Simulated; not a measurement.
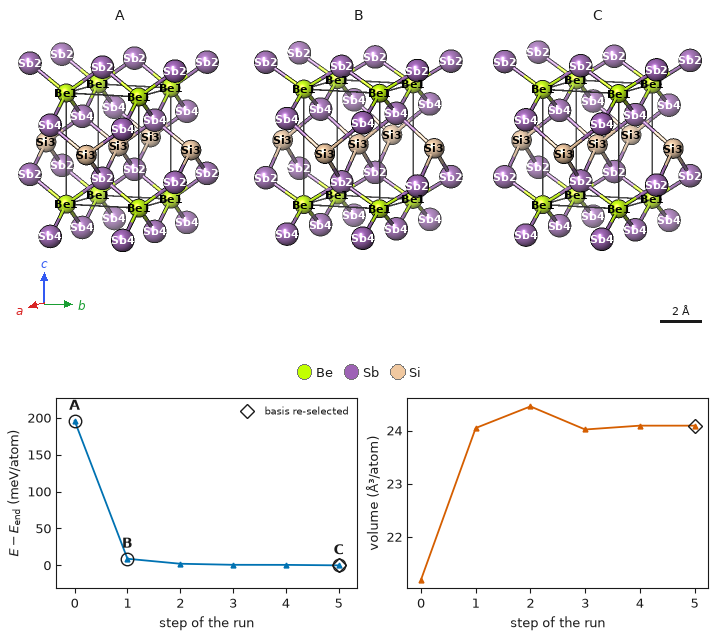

Frames of a relaxation of crystalline BeSiSb2 (a generated structure, set up in P-4m2), marked on the history of the run. A ball-and-stick model of the cell of the calculation, seen slightly off an axis.

Computed with DFT, PBEsol, plane waves, PAW. (plane-wave cutoff 420 eV; k-point mesh 6 × 6 × 4; occupations fermi dirac; smearing width 0.03 eV; no spin polarisation; cell and atoms relaxed; force threshold 0.01 eV/Å; at most 120 steps)

What happens along the run?

Answer. Over 4 accepted moves (5 points after the start) the energy falls by 196 meV per atom. Largest force component: 2.7 eV/Å at the start, 0.0055 eV/Å at the end. The pressure goes from 13.39 to 0.01 GPa. The SCF was repeated once at an unchanged geometry on a basis and grid sized afresh for the cell, which shifted the energy by 0.6 meV per atom at most. The largest moves relative to the cell, 0.15 Å, are those of Sb2 and Sb4. Sb2 goes along −c. Si and Be stay in place. The volume changes by +13.7 %, with a = b 3.914 → 4.100 Å (+4.8 %), c 5.535 → 5.733 Å (+3.6 %). Among the contacts that change: Sb2–Si3 2.397 → 2.592 Å, Be1–Sb2 2.397 → 2.417 Å. Bond angles that change, for instance: Sb2–Be1–Sb2 109.5° → 116.0°, Be1–Sb4–Be1 109.5° → 116.0°, Sb2–Si3–Sb2 109.5° → 104.6°. The space group stays P-4m2 (No. 115). From step 0 to 1: Sb atoms move most (0.20 Å), volume +13.5 %, energy −187 meV per atom. From step 1 to 5: Sb atoms move most (0.05 Å), volume +0.2 %, energy −8.9 meV per atom.

Run time: the PBEsol relaxation behind this (4 atoms in its input) took 6 s of wall time on 2 threads of AMD EPYC 9R45 (Zen 5), with a peak memory of 0.43 GiB. Launch command: `dft run input.yaml --threads 2 --pin off --max-ram 2211MiB --backend cpu --events-out ev --progress --plain --runs-dir out`. The host was shared, and the program was a development build.
